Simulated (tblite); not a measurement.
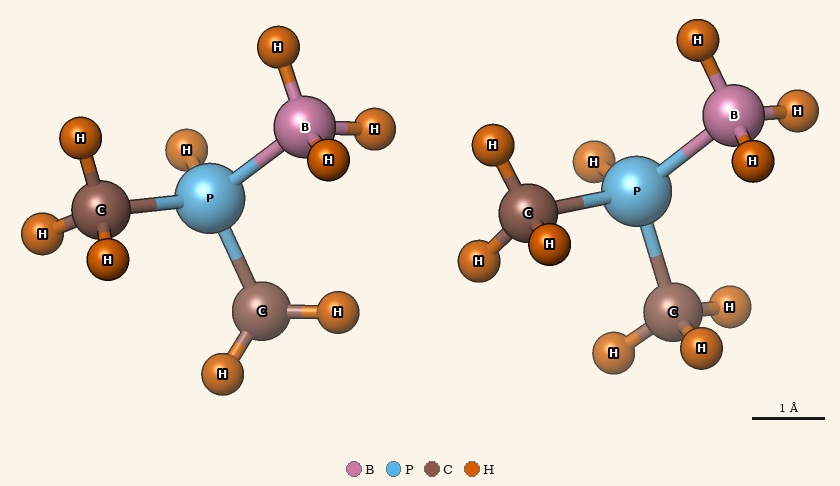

Two geometries of C2H10BP, drawn at one scale. One is the start of a relaxation, the other its converged end. A ball-and-stick model, seen at a tilt.

All numbers below come from GFN2-xTB geometry optimisation, gas phase in tblite. 

> Which of the two is the end point?

The right one is the relaxed one. The energy falls by 11.6 kcal/mol in 107 geometry steps. An H atom moves most after the best rigid fit: 1.06 Å. By element the largest moves are H 1.06 Å, B 0.21 Å, P 0.14 Å, C 0.13 Å. Among the contacts that change: C–P 1.794 → 1.832 Å, C–H 1.125 → 1.090 Å, B–P 1.886 → 1.914 Å, B–H 1.215 → 1.191 Å. Bond angles that change, for instance: B–P–H 107.9° → 120.7°, P–B–H 114.0° → 102.7°, C–P–C 113.3° → 102.7°. Among other motions, groups turn about C–P by about 55°. The run took 0.45 s on 1 thread of Arm Neoverse V1, with other jobs on the host.
